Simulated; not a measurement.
## Single-point calculation, with input and output: MoTe2

MoTe2 (slab, 6 atoms in the cell), computed with DFT, PBE, dispersion d3bj, plane waves, PAW, PAW set soft_1, no spin polarisation.

Some settings of this run were made unusual or wrong on purpose.

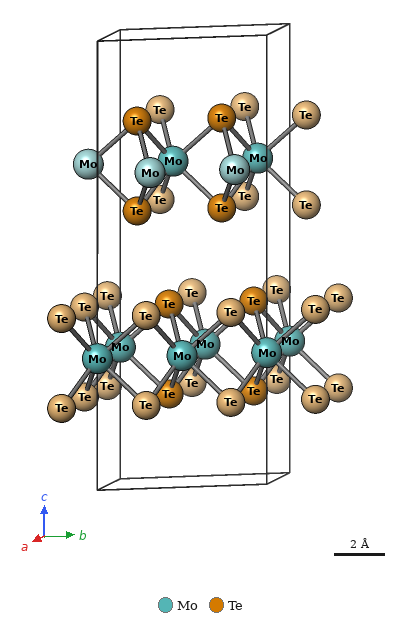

**Figure 1.** The structure as given in the input (ball-and-stick view of the 1 × 2 repeat of the cell, with the vacuum cut short, seen slightly off an axis; neighbours outside the cell are drawn fainter). An atom can appear more than once, as a periodic image. Near neighbours in the periodic cell (some may lie outside the picture): Mo has 6 Te at 2.72 Å; Te has 3 Mo at 2.72 Å.

## Input
```yaml
crystal:
  lattice:
    - [3.5045967839, 0.0, 0.0]
    - [-1.7522983919, 3.0350698449, 0.0]
    - [0.0, 0.0, 24.7664281984]
  atoms:
    - { symbol: Mo, position: [0.0, 0.0, 0.2550471549] }
    - { symbol: Te, position: [0.3333333333, 0.6666666667, 0.3283967326] }
    - { symbol: Te, position: [0.3333333333, 0.6666666667, 0.1816975772] }
    - { symbol: Mo, position: [0.1666666667, 0.6666666667, 0.5584099991] }
    - { symbol: Te, position: [0.5, 1.3333333333, 0.6317595768] }
    - { symbol: Te, position: [0.5, 1.3333333333, 0.4850604214] }
basis:
  ecutwfc: 420
kpoints:
  mp_grid: { grid: [9, 9, 1] }
hamiltonian:
  xc: pbe
  pseudopotentials: { kind: paw, paw: { folder: soft_1 } }
  dispersion: d3bj
scf:
  occupations: { method: fixed }
  max_iter: 50
output:
  forces: true
  eigenvalues: true
efield:
  axis: 3
  dipole_correction: true
  ramp_width: 0.04
```

Command:
```bash
dft run input.yaml --threads 1 --pin off --max-ram 3072MiB --backend cpu --events-out ev --progress --plain --runs-dir out
```

## What the program printed
```
Engine: dft, aarch64-unknown-linux-gnu
Pseudopotentials: kind: paw
Pseudopotential: Mo, paw, valence charge 14, recommended cutoff 420 eV (normal), [file]
Pseudopotential: Te, paw, valence charge 16, recommended cutoff 420 eV (normal), [file]
Functional definition: PBE
  parameter kappa = 0.804
  parameter beta = 0.06672455060314922
  exchange = pbe_x(kappa = kappa, mu = beta*pi^2/3)
  correlation = pbe_c(beta = beta)
Crystal: 6 atoms, lattice volume = 263.433 Å³
Basis set: ecut = 420 eV, 5141 PW (Γ), exchange–correlation on 48×48×360 points (8 copies of the dense FFT grid, shifted against one another)
Bands: 56, of which v1, the nominal top of the filled ones, is band 46 counted from 1 (45 counted from 0)
Symmetry: 1 space group operations
Space group: P1 (ITA 1), of the structure as read, at distance tolerance 6.4e-5 Å
k-points: 41 of 81 (time reversal used)
Non-local potential: Mo, projectors of the file, l = 0: 3, l = 1: 2, l = 2: 2, l = 3: 1
Non-local potential: Te, projectors of the file, l = 0: 2, l = 1: 2, l = 2: 2, l = 3: 1
PAW form: soft (Blöchl's): semilocal exchange-correlation on the pseudo side does not see the compensation charge
PAW one-centre angular grid: Mo, 590 points (default); XC on 64 Gauss nodes
PAW one-centre angular grid: Te, 590 points (default); XC on 64 Gauss nodes
Initial density: superposition of atomic densities (neutral atoms: chi_scale 0, normalization atom)
Initial wavefunctions: pseudopotential atomic-orbital guess
Functional: x = pbe(κ = 0.804, μ = 0.2195149727645171), c = pbe(β = 0.06672455060314922)
SCF iter   1: F=—  HF=-37837.859198 eV  |F-HF|=—  |Δ(HF+E_count)|=         —  Δρ=3.69e-2  dr2=4.87e0  ethr=3.10e-3  p=-0.000 e·Å  D=-7.02e-8 V/Å  ΔV_dip=0.00 eV  dr2_dipole=4.13e-6  V_vac-E_F(+/−)=5.58/5.58 eV  ⟨swp⟩=5.5  Hψ=7929  notcnv=0  defer=303
efield: sawtooth ramp at fractional position 0.8867 (placed from the atoms, in the widest stretch of the axis that holds none; the zero of the levels goes with the place), width 0.0400; the density the first Hamiltonian is built on has a dipole p = -0.000 e·Å; the dipole correction subtracts the counter field D = -7.02e-8 V/Å, which shifts the + side's vacuum level by +0.00 eV against the − side's; the planar-averaged density in the ramp window peaks in size at 2.6e-7 e/Å³
preconditioner: auto → Resta (q_TF=auto, 2.290 Å⁻¹)  ε∞=4.2  [insulator: Δε(μ)=1.219 eV  Ē_g=7.689 eV  n_scr=60 (ndim 8)  ℏωp=13.7 eV  f_vac=0.406  ε∞_Penn≈4.2  vacuum switching on, ρ_ref=4.3e-3 e/Å³]
SCF iter   2: F=—  HF=-37836.972553 eV  |F-HF|=—  |Δ(HF+E_count)|=   8.87e-1  Δρ=1.65e-2  dr2=2.93e0  ethr=3.10e-3  p=0.000 e·Å  D=2.91e-4 V/Å  ΔV_dip=-0.01 eV  dr2_dipole=8.93e-8  V_vac-E_F(+/−)=5.95/5.95 eV  ⟨swp⟩=3.0  Hψ=4042  notcnv=0  defer=301  κ⁻¹=1.0e0(r=1)
density mixer auto → broyden: gapped, with many states about μ (density of states about μ 0.35 of a free-electron gas's, 60 screened modes)
SCF iter   3: F=—  HF=-37836.665467 eV  |F-HF|=—  |Δ(HF+E_count)|=   3.07e-1  Δρ=1.07e-2  dr2=3.67e-1  ethr=3.10e-3  p=0.000 e·Å  D=3.27e-4 V/Å  ΔV_dip=-0.01 eV  dr2_dipole=1.10e-6  V_vac-E_F(+/−)=5.29/5.30 eV  ⟨swp⟩=2.1  Hψ=2531  notcnv=0  defer=251  κ⁻¹=5.0e-2(r=2)
SCF iter   4: F=—  HF=-37836.587629 eV  |F-HF|=—  |Δ(HF+E_count)|=   7.78e-2  Δρ=2.89e-3  dr2=1.96e-2  ethr=3.99e-4  p=0.001 e·Å  D=5.87e-4 V/Å  ΔV_dip=-0.01 eV  dr2_dipole=1.00e-7  V_vac-E_F(+/−)=4.98/4.99 eV  ⟨swp⟩=2.4  Hψ=3351  notcnv=0  defer=308  κ⁻¹=8.7e-4(r=3)
SCF iter   5: F=—  HF=-37836.587710 eV  |F-HF|=—  |Δ(HF+E_count)|=   8.16e-5  Δρ=9.30e-4  dr2=4.55e-3  ethr=2.13e-5  p=0.001 e·Å  D=6.78e-4 V/Å  ΔV_dip=-0.02 eV  dr2_dipole=5.26e-8  V_vac-E_F(+/−)=4.90/4.92 eV  ⟨swp⟩=3.7  Hψ=5302  notcnv=0  defer=328  κ⁻¹=1.2e-4(r=4)
SCF iter   6: F=—  HF=-37836.587192 eV  |F-HF|=—  |Δ(HF+E_count)|=   5.19e-4  Δρ=4.31e-4  dr2=8.07e-4  ethr=4.95e-6  p=0.001 e·Å  D=7.22e-4 V/Å  ΔV_dip=-0.02 eV  dr2_dipole=1.62e-13  V_vac-E_F(+/−)=4.87/4.88 eV  ⟨swp⟩=2.1  Hψ=2944  notcnv=0  defer=328  κ⁻¹=4.9e-5(r=5)
SCF iter   7: F=—  HF=-37836.587653 eV  |F-HF|=—  |Δ(HF+E_count)|=   4.61e-4  Δρ=4.37e-4  dr2=7.25e-4  ethr=8.77e-7  p=0.001 e·Å  D=7.39e-4 V/Å  ΔV_dip=-0.02 eV  dr2_dipole=8.46e-9  V_vac-E_F(+/−)=4.82/4.84 eV  ⟨swp⟩=3.1  Hψ=4892  notcnv=0  defer=328  κ⁻¹=7.6e-6(r=6)
SCF iter   8: F=—  HF=-37836.587576 eV  |F-HF|=—  |Δ(HF+E_count)|=   7.71e-5  Δρ=1.52e-4  dr2=8.85e-5  ethr=7.88e-7  p=0.001 e·Å  D=7.23e-4 V/Å  ΔV_dip=-0.02 eV  dr2_dipole=1.83e-8  V_vac-E_F(+/−)=4.81/4.83 eV  ⟨swp⟩=2.0  Hψ=4144  notcnv=0  defer=328  κ⁻¹=6.7e-7(r=7)
SCF iter   9: F=—  HF=-37836.587600 eV  |F-HF|=—  |Δ(HF+E_count)|=   2.44e-5  Δρ=4.62e-5  dr2=9.93e-6  ethr=9.62e-8  p=0.001 e·Å  D=7.44e-4 V/Å  ΔV_dip=-0.02 eV  dr2_dipole=5.41e-8  V_vac-E_F(+/−)=4.81/4.83 eV  ⟨swp⟩=2.2  Hψ=3386  notcnv=0  defer=325  κ⁻¹=4.5e-7(r=8)
SCF iter  10: F=—  HF=-37836.587600 eV  |F-HF|=—  |Δ(HF+E_count)|=   5.88e-7  Δρ=2.06e-5  dr2=1.35e-6  ethr=1.08e-8  p=0.001 e·Å  D=7.23e-4 V/Å  ΔV_dip=-0.02 eV  dr2_dipole=1.53e-9  V_vac-E_F(+/−)=4.81/4.83 eV  ⟨swp⟩=3.0  Hψ=4359  notcnv=0  defer=328  κ⁻¹=2.3e-7(r=8)
SCF iter  11: F=—  HF=-37836.587600 eV  |F-HF|=—  |Δ(HF+E_count)|=   7.32e-8  Δρ=6.48e-6  dr2=2.93e-7  ethr=1.47e-9  p=0.001 e·Å  D=7.24e-4 V/Å  ΔV_dip=-0.02 eV  dr2_dipole=4.37e-10  V_vac-E_F(+/−)=4.81/4.82 eV  ⟨swp⟩=2.4  Hψ=3145  notcnv=0  defer=328  κ⁻¹=1.5e-6(r=8)
SCF iter  12: F=-37836.587600 eV  HF=-37836.587600 eV  |F-HF|=1.48e-8  |Δ(HF+E_count)|=   4.16e-9  Δρ=4.00e-6  dr2=6.24e-8  ethr=1.09e-10  p=0.001 e·Å  D=7.22e-4 V/Å  ΔV_dip=-0.02 eV  dr2_dipole=1.63e-11  V_vac-E_F(+/−)=4.81/4.82 eV  ⟨swp⟩=16.4  Hψ=12669  notcnv=0
SCF 1 converged in 12 iterations: F = -37836.587600 eV  dr2 = 6.24e-8
  greatest PAW one-centre occupation: 0.999 electrons in one spin orbital (limit 2), on the Mo atom at site 3 (counted from 0), in its partial waves of l = 0
```

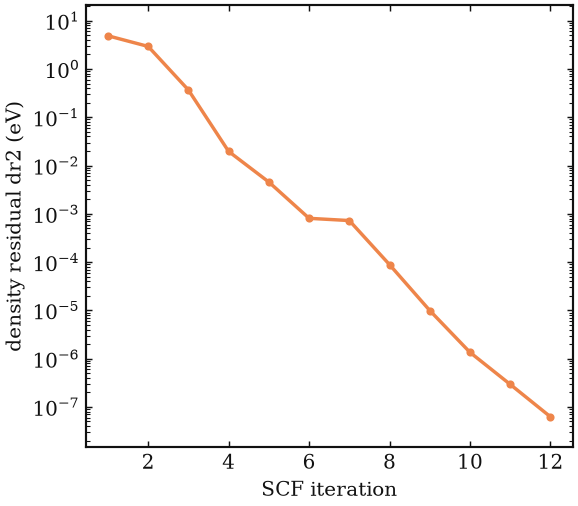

**Figure 2.** Convergence of the self-consistent field: density residual dr2 against the SCF iteration. The residual falls at every step.

```
SCF converged after 12 iterations
Stability not checked: this state was not tested for a lower state beside it, because the mixer in use, unlike msr1, does not test its closes by its own steps (another_mixer; see scf.mixing.algorithm and scf.lower_state_search)
Free energy (F): -37836.587600 eV
Harris-Foulkes:  -37836.587600 eV  (|F-HF|=1.48e-8)
Internal energy: -37836.587600 eV  (E = F + TS)
E sigma→0 (E₀):  -37836.587600 eV
Fermi energy:    4.933314 eV
Dipole field:    D = 0.000727 V/Å  (p = 0.001058 e·Å, saw-weighted, corrected)
Work function:   Φ+ = 4.8069 eV   Φ− = 4.8249 eV
Levels:          The Fermi level and band energies are counted from a zero that moves with the ramp; work functions are not
--- Per-component energies (eV) ---
  E_band       = -1823.088576
  E_kinetic    = 1535.831051
  E_local      = -64585.244040  (includes V_loc(G=0)·N_el)
  E_nonlocal   = 565.179411
  E_hartree    = 31708.661800
  E_xc         = -842.049381
  E_vxc        = -846.968579  (∫ρ·V_xc dr)
  E_paw        = -25112.550833  (= ΣΔE_a)
  E_vpaw       = -1909.222846  (= ΣTr[D̂ρ^β])
  E_aug_tail   = 0.000465  (compensation charges beyond the density's cutoff)
  E_efield     = 0.000000  (sawtooth field / dipole correction)
  E_vefield    = 0.000001  (∫n·V_field dr)
  E_ewald      = 18896.294513
  E_disp       = -2.710586  (pairwise vdW)
  E_smearing   = -0.000000  (= −TS)
  E_closure    = -0.000000  (closes the sum)
  Σ components = -37836.587600   (vs F -37836.587600, Δ=0.00e0)
--- Forces (eV/Å), atoms counted from 1 ---
  atom   1  Mo    -0.00663960     0.00351130     0.02445493
  atom   2  Te    -0.01807017     0.01169069     0.09917332
  atom   3  Te    -0.00044153    -0.00055170     0.00802495
  atom   4  Mo     0.00626406    -0.00370953    -0.01393367
  atom   5  Te    -0.00169581     0.00014481    -0.01277630
  atom   6  Te     0.02058512    -0.01108536    -0.10495175
  max |Σ_I F_I| component: 8.52e-6 eV/Å
--- Band table (eV; the first three rows and the last of 41) ---
  k-point 0: bands = ["-55.7441", "-55.7279", "-31.6277", "-31.6274", "-31.6171", "-31.6170", "-31.6117", "-31.6114", "-31.6006", "-31.6006", "-31.5572", "-31.5568", "-31.5456", "-31.5455", "-31.5411", "-31.5409", "-31.5345", "-31.5287", "-31.5286", "-31.5246", "-31.5185", "-31.5075", "-29.9141", "-29.8974", "-29.7478", "-29.7473", "-29.7318", "-29.7317", "-7.8251", "-7.7565", "-6.9190", "-6.8135", "-0.3408", "0.0274", "2.6267", "3.3150", "3.3152", "3.3308", "3.3312", "3.4520", "4.0909", "4.0918", "4.1079", "4.1085", "4.2194", "4.6565", "8.0785", "8.1045", "8.1229", "8.1415", "8.3576", "8.3786", "8.3971", "8.4243", "9.0843", "9.3219"]
  k-point 1: bands = ["-55.7429", "-55.7268", "-31.6265", "-31.6246", "-31.6190", "-31.6145", "-31.6105", "-31.6087", "-31.6023", "-31.5980", "-31.5581", "-31.5576", "-31.5489", "-31.5458", "-31.5420", "-31.5418", "-31.5333", "-31.5319", "-31.5290", "-31.5232", "-31.5173", "-31.5062", "-29.9057", "-29.8890", "-29.7645", "-29.7508", "-29.7488", "-29.7349", "-7.6500", "-7.5817", "-6.7938", "-6.6918", "-0.1498", "0.2161", "2.4725", "2.9337", "2.9512", "3.0590", "3.4593", "3.4750", "3.8689", "3.8857", "4.0326", "4.2189", "4.2723", "4.6485", "7.4509", "7.4770", "7.4945", "7.5820", "8.0061", "8.0418", "8.2282", "8.2603", "9.3274", "9.5588"]
  k-point 2: bands = ["-55.7401", "-55.7239", "-31.6248", "-31.6232", "-31.6172", "-31.6094", "-31.6079", "-31.6059", "-31.6014", "-31.5914", "-31.5607", "-31.5599", "-31.5559", "-31.5465", "-31.5448", "-31.5444", "-31.5385", "-31.5305", "-31.5297", "-31.5197", "-31.5145", "-31.5026", "-29.8848", "-29.8681", "-29.8074", "-29.7917", "-29.7588", "-29.7429", "-7.1536", "-7.0877", "-6.4402", "-6.3490", "0.3367", "0.6787", "1.9630", "1.9946", "2.0415", "2.2804", "3.3881", "3.4056", "3.6553", "3.8457", "3.8622", "3.9756", "4.1192", "4.2863", "6.4200", "6.6325", "7.0500", "7.2854", "7.3000", "7.3367", "8.4369", "8.4861", "9.8744", "10.1083"]
  k-point 40: bands = ["-55.7352", "-55.7191", "-31.6339", "-31.6176", "-31.6168", "-31.6060", "-31.6004", "-31.5994", "-31.5902", "-31.5828", "-31.5686", "-31.5670", "-31.5570", "-31.5527", "-31.5506", "-31.5485", "-31.5402", "-31.5317", "-31.5267", "-31.5135", "-31.5106", "-31.4966", "-29.8719", "-29.8562", "-29.8495", "-29.8328", "-29.7805", "-29.7646", "-6.0163", "-5.9585", "-5.6516", "-5.5852", "0.0186", "0.0778", "0.6790", "0.7639", "1.4221", "1.6750", "2.3733", "2.4574", "3.2792", "3.3639", "3.3895", "3.5844", "4.5656", "4.5985", "6.2356", "6.4572", "6.6554", "6.6898", "7.4949", "7.6184", "8.3327", "8.5727", "9.7838", "10.2832"]
```

## What the run reported

- outcome: converged
- electrons treated: 92
- free energy: −37836.5876 eV
- Fermi energy: 4.933 eV
- gap on the k-point mesh: 1.15 eV
- largest force (length of the vector): 0.108 eV/Å
- hardware: 1 thread of Arm Neoverse N1, 24 GiB of memory available, shared host
- wall time: 2.3 min
- peak memory: 0.7 GiB

## Remarks

A setting was made wrong on purpose: fixed occupations whatever the gap (`scf.occupations`). It did no harm here: the run converged to the energy of the sound run within 1 meV per atom.
